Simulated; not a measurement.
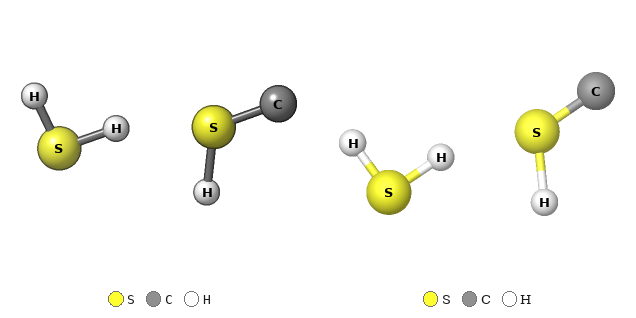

Both panels show the same species.

State: charge −1, singlet. The geometry was computed by an optimisation with PBE0-D4/def2-TZVPD. No frequency run is at hand to confirm it as a minimum.

Give the formula.

CH₃S₂⁻, 6 atoms: 1 carbon, 3 hydrogen and 2 sulfur. Judged by distances it falls into 2 fragments: CHS, H2S.

Count the bonded pairs by element.

3 S–H, 1 C–S. Sticks follow a distance rule.

A run of the PBE0-D4/def2-TZVPD calculation behind this (6 atoms in its input) took 53 s (wall time) on 2 threads of AMD EPYC 9B14. The host was shared with other jobs. The program was a development build.
